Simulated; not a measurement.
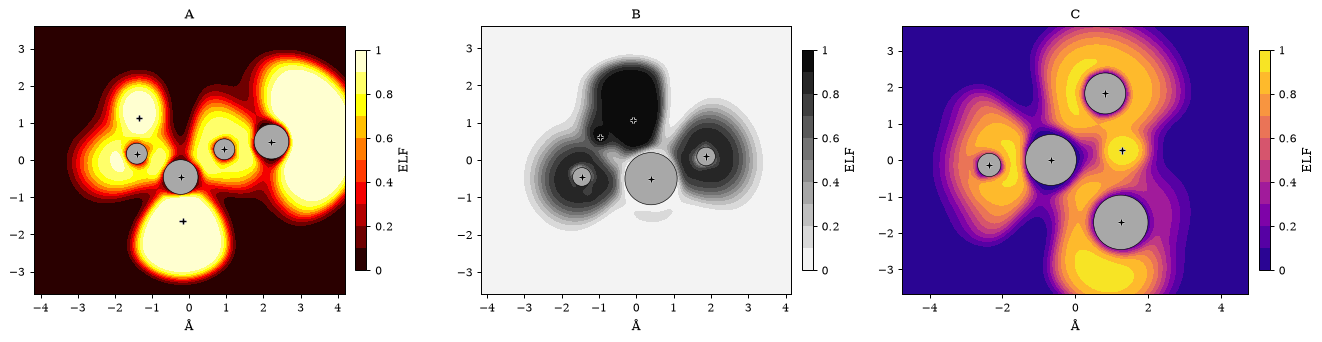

The electron localisation function of 3 systems, each on a plane through atoms (crosses mark nuclei in the plane; grey discs cover the cores).

Computed with RKS PBE0-D4/def2-TZVPP.

System 1: B$_{2}$H$_{2}$O$_{2}$, the molecular plane. Geometry: PBE0-D4/def2-TZVP.

```xyz
6

O     0.0675   -0.9865   -0.0391
B     0.2666   -2.2435   -0.2261
B     0.2091    0.3784   -0.2693
O    -0.4565    1.2483    0.4985
H     0.9166    0.7630   -1.1420
H    -1.0035    0.8403    1.1780
```

System 2: F$_{4}$H$_{2}$Si, the plane of atoms H2, Si1 and F7. A transition-state structure; geometry: PBE0-D4/def2-TZVP.

```xyz
7

Si   -0.3628   -0.1074   -0.1323
H     1.2492   -0.4481   -0.2342
F    -0.5337   -1.3067   -1.1629
F    -1.1967   -0.6258    1.0922
F    -0.9623    1.0929   -0.9466
H     1.2571    0.3211    0.4152
F     0.5492    1.0740    0.9686
```

System 3: AsH$_{8}$NSSi, the plane of atoms Si1, S2 and H6. A transition-state structure; geometry: PBE0-D4/def2-TZVP.

```tsv
atom	x (Å)	y (Å)	z (Å)
Si	-0.2385	-0.5212	0.1552
S	1.5287	0.4095	1.4022
H	-1.1789	0.4904	0.7292
H	0.8714	-1.2576	-0.5296
N	-1.2536	-1.8682	0.3764
H	1.0252	0.9616	-0.0460
As	0.0480	1.1857	-1.7441
H	0.8455	1.3996	2.0022
H	-2.1590	-1.8117	0.8134
H	-1.0038	-2.8014	0.0922
H	-0.0012	2.5709	-1.1218
H	1.5162	1.2426	-2.1296
```

Which map belongs to which system?

Panel A is system 1, B$_{2}$H$_{2}$O$_{2}$: the plane holds O, B and H. B–O (1.29 Å): the ELF peaks at about 0.90 between the atoms, as expected for a polar covalent bond. Panel B is system 2, F$_{4}$H$_{2}$Si: the plane holds Si, H and F. F7···H6 (1.17 Å): the ELF climbs to about 0.90 towards the hydrogen, whose own shell it is. Panel C is system 3, AsH$_{8}$NSSi: the plane holds Si, S, N, H and As. Si–N (1.70 Å): the ELF peaks at about 0.90 between the atoms, as expected for a shared but strongly polarised pair.

Run times: 3 timed runs behind this (PBE0-D4/def2-TZVPP; inputs of 6 to 12 atoms) took 0.65 to 1.9 s of wall time each, on 2 to 8 threads of various AMD EPYC, Arm Neoverse and Intel Xeon processors. Launch command of the longest: `dft run in.yaml --threads 8 --pin off --events-out ev --progress --plain --max-ram 19148MiB`. The hosts were shared with other jobs. The program was a development build.
